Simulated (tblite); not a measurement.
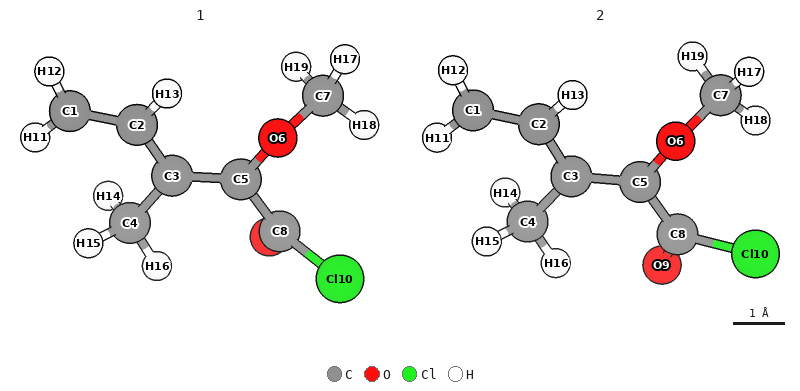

Two geometries of C$_{7}$H$_{9}$ClO$_{2}$, drawn at one scale. One is the start of a relaxation, the other its converged end. The picture is a ball-and-stick view, seen at a tilt.

These are results of GFN2-xTB geometry optimisation, gas phase in tblite, not measurements. 

Which geometry has the lower energy?

Answer. Structure 2 is the relaxed one. The atom that moves furthest after the best rigid fit is O9 (0.63 Å). By element the largest moves are O 0.63 Å, Cl 0.58 Å, H 0.35 Å, C 0.08 Å. Some distances before and after: C5–C8 1.508 → 1.461 Å, C8–O9 1.238 → 1.193 Å, C8–Cl10 1.751 → 1.780 Å, C1–C2 1.358 → 1.331 Å. Bond angles that change, for instance: C5–C8–O9 119.5° → 129.3°, C5–C8–Cl10 116.9° → 112.0°, O9–C8–Cl10 123.6° → 118.7°. Among other motions, groups turn about C5–C8 by about 25°. After 110 geometry steps the energy has fallen by 31.8 kJ/mol.
